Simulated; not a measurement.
```sh
dft run in.yaml --threads 2 --pin off --events-out ev --progress --plain --max-ram 4352MiB
```

```yaml
crystal:
  periodic: [false, false, false]
  atoms:
    - {symbol: C, position_ang: [0.373496, -0.018767, 0.637949]}
    - {symbol: C, position_ang: [0.398838, 0.361103, -0.642340]}
    - {symbol: Si, position_ang: [-0.564028, -1.157363, -0.415203]}
    - {symbol: H, position_ang: [-2.069515, -1.106656, -0.429921]}
    - {symbol: H, position_ang: [0.841038, 1.181962, -1.194177]}
    - {symbol: H, position_ang: [0.786446, 0.363651, 1.563754]}
basis:
  gaussian: {orbitals: def2-TZVPP}
magnetization: {spin_polarized: true, initial_magnetization: 1}
correlation: {method: ccsd_t}
scf: {omitted_lower_state_checks: [cluster_reference]}
```

What structure does this define?

Formula C2H3Si. The point group is Cs. It is an open-shell species. Coordination, clear cases only: 1 Si trigonal pyramidal.

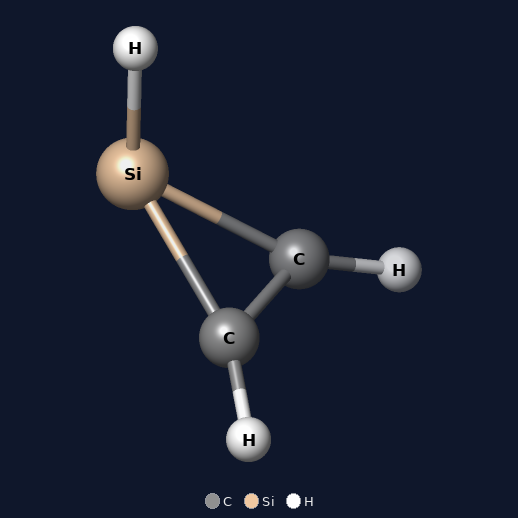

Cost: the CCSD(T)/def2-TZVPP run behind this (6 atoms in its input) needed 32 s of wall time on 2 threads of Arm Neoverse V1. The host was shared, so the time is rough. The program was a development build.
